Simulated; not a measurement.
The calculation's input:

```
crystal:
  periodic: [false, false, false]
  atoms:
    - symbol: C
      position_ang: [-1.620223, 0.361980, -0.247927]
    - symbol: C
      position_ang: [-0.718949, 0.907704, 0.814041]
    - symbol: C
      position_ang: [0.873672, 2.115993, 1.780723]
    - symbol: C
      position_ang: [0.465907, 1.428112, 2.904865]
    - symbol: N
      position_ang: [0.205156, 1.817516, 0.619215]
    - symbol: S
      position_ang: [-0.823408, 0.348625, 2.490416]
    - symbol: H
      position_ang: [-2.689961, 0.529732, -0.007380]
    - symbol: H
      position_ang: [-1.476992, -0.729188, -0.388369]
    - symbol: H
      position_ang: [-1.384086, 0.875457, -1.198129]
    - symbol: H
      position_ang: [1.678786, 2.865212, 1.769081]
    - symbol: H
      position_ang: [0.845974, 1.497616, 3.931117]
basis:
  gaussian:
    orbitals: def2-SVPD
output: {forces: true, orbitals: {seedname: orbitals}}
hamiltonian:
  xc: {name: PBE0}
```

Launched as:

```sh
dft run input.yaml --threads 2 --pin off --max-ram 4350MiB --events-out events.jsonl --progress --plain --runs-dir runs
```

Geometry: PBE-D3(BJ)/def2-SVP.

Computed with isolated molecule in a Gaussian basis; Kohn-Sham density functional theory, functional PBE0.

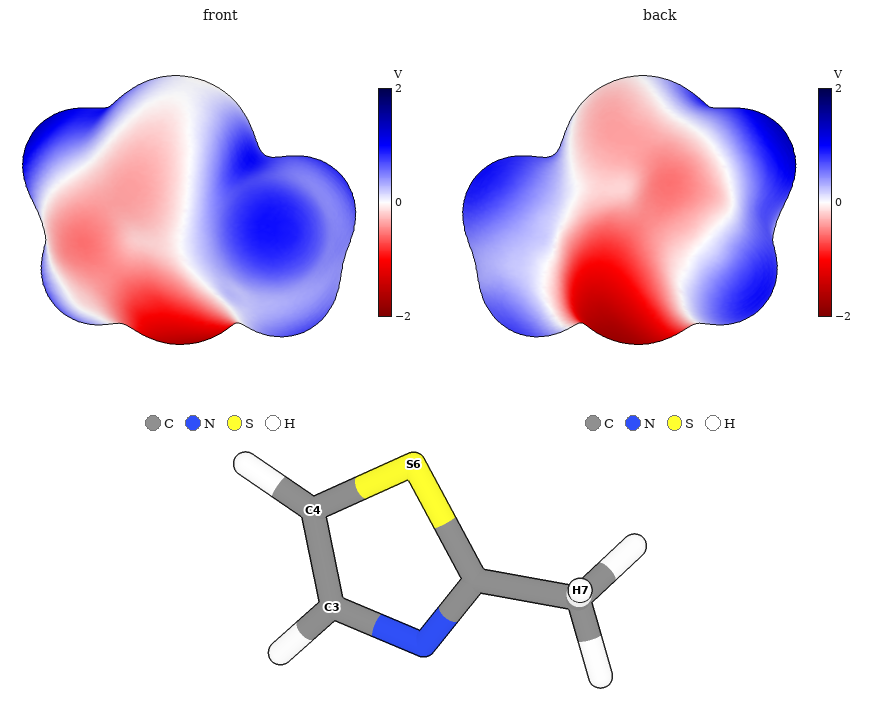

C4H5NS (SMILES Cc1nccs1). The molecular electrostatic potential painted on the density surface at 0.002 e/bohr³, seen from the front and from behind; red is negative and blue positive. The bare structure is drawn below in the same view.

### Where is the surface potential most negative and most positive?

The most negative region (about −1.7 V, or −39 kcal/mol for a unit charge) lies over N5, the most positive (about +1.3 V, or +30 kcal/mol for a unit charge) over H11. N5 is a likely acceptor of a hydrogen bond.

### How polar is the molecule by this calculation?

Its dipole moment is 1.18 D.

Run time: the run behind this (11 atoms in its input) needed 5.1 s of wall time on 2 threads of Intel Xeon. The host was shared, so the time is rough. The program was a development build.
